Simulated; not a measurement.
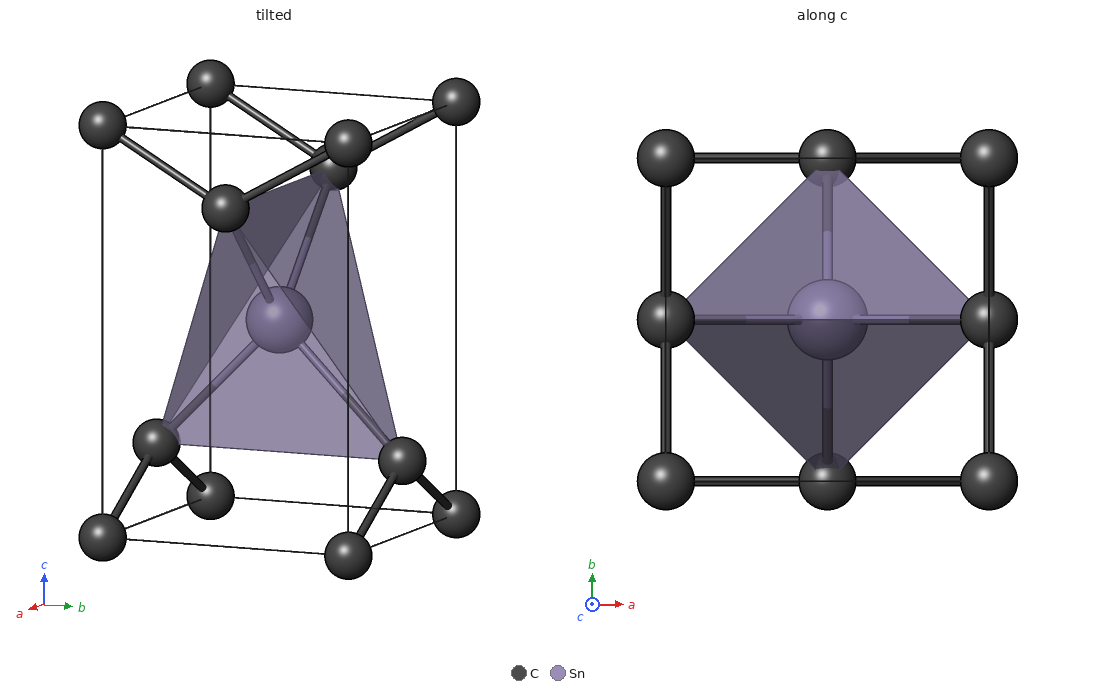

Polyhedral representation of a periodic structure, projected slightly off an axis and along the c axis. The conventional unit cell is drawn as a box.

SnC$_{3}$, space group P-4m2 (No. 115), a = 2.979 Å, b = 2.979 Å, c = 4.644 Å, α = 90.00°, β = 90.00°, γ = 90.00°. The initial geometry was a structure type filled with these elements by a generator (whether the compound takes this form wasn't checked). Earlier steps of the study may have refined or changed the cell and positions. A calculation with the program used it as input.

This one geometry was computed with an electronic-structure code (DFT, plane waves, PAW) at five levels of theory: PBE with spin-orbit coupling, r2SCAN, PBE, HSE06 and PBE0. It was relaxed beforehand with r2SCAN.

Which level gives the highest pressure at this volume, and what does that say about its equilibrium volume?

Highest: PBE with spin-orbit coupling (2.5 GPa) and PBE (2.7 GPa), which points to the largest equilibrium volume. Lowest, with the smallest volume: HSE06 (-3.9 GPa) and PBE0 (-4.1 GPa). Levels within 0.5 GPa of each other can't be told apart.

How does the band gap change with the level of theory?

PBE with spin-orbit coupling: a gap of 0.32 eV, indirect; PBE: a gap of 0.34 eV, indirect; r2SCAN: a gap of 0.40 eV, indirect; HSE06: a gap of 1.13 eV, indirect; PBE0: a gap of 1.84 eV, indirect.

Collect the results in a table.

| level | cutoff (eV) | k-mesh of the run's cell | gap (eV) | pressure (GPa) |
| --- | --- | --- | --- | --- |
| PBE with spin-orbit coupling | 420 | 8×8×6 | 0.32 | 2.5 |
| r2SCAN | 500 | 8×8×6 | 0.40 | 0.0 |
| PBE | 420 | 8×8×6 | 0.34 | 2.7 |
| HSE06 | 420 | 6×6×4 | 1.13 | -3.9 |
| PBE0 | 420 | 6×6×4 | 1.84 | -4.1 |

Gaps are taken on the k-mesh, the band path or extra points of each run.

Run times: 5 timed runs behind this (inputs of 4 atoms) took 2.6 to 47 s of wall time each (median 7.7 s), on 2 threads of Intel Xeon 6975P-C (Granite Rapids). Among them: PBE band structure, 2.6 s; r2SCAN single point, 3.8 s; PBE0 single point, 35 s; HSE06 single point, 47 s. Launch command: `dft run input.yaml --threads 2 --pin off --max-ram 2211MiB --backend cpu --events-out ev --progress --plain --runs-dir out`. Each time covers all that its run computed. The hosts were shared with other jobs. The program was a development build.
